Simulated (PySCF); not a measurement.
System: C$_{6}$H$_{10}$N$_{2}$Si.

Input file:

```
{"job": {"kind": "nmr", "xc": "PBE0", "basis": "pcSseg-1"}, "charge": 0, "multiplicity": 1}
C      3.149456     1.788066     0.307510
C      2.599281     0.825939    -0.159461
Si     1.744625    -0.651452    -0.875303
C      2.919136    -2.078415    -0.572815
N      3.641749    -2.948920    -0.396112
C      0.129238    -1.022733     0.055184
C     -0.838829     0.153230     0.019669
N     -2.111746    -0.220961     0.603870
C     -3.064844     0.867666     0.634752
H      3.633875     2.628308     0.716077
H      1.568538    -0.506332    -2.324919
H     -0.369419    -1.890884    -0.380675
H      0.340367    -1.277699     1.097398
H     -0.381494     1.024558     0.526116
H     -1.036447     0.447626    -1.017016
H     -1.961179    -0.570045     1.546878
H     -3.287550     1.165080    -0.390649
H     -2.700639     1.754343     1.177687
H     -3.983922     0.521875     1.104121
```

Command:

```sh
OMP_NUM_THREADS=1 python probes_run.py task.json out
```

Geometry: GFN2-xTB.

The calculation used PBE0/pcSseg-1, SCF density, gas phase, non-relativistic in PySCF 2.14.0.

Question: What will maps of the electron density and electron localisation function show?

Answer: C–Si (1.87 Å): the density is about 0.88 e/Å³ at the midpoint; the ELF peaks at about 1 between the atoms: localised, covalent bonding.
C–Si (1.90 Å): the density is about 0.93 e/Å³ at the midpoint; the ELF peaks at about 0.95 between the atoms; localised, covalent bonding.

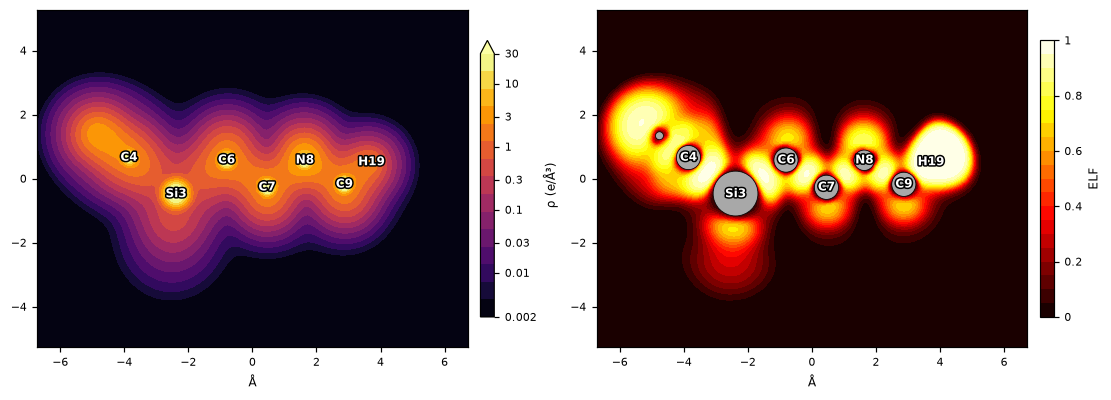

Computed electron density and electron localisation function on the plane of atoms C7, N8 and C9, in this order. Grey discs cover the atomic cores in the ELF map. 

Timing: the PBE0/pcSseg-1 NMR shielding run behind this (19 atoms in its input) took 48 s of wall time on one thread of Arm Neoverse V2, with a peak memory of 0.93 GiB. The host was shared, so the time is rough.
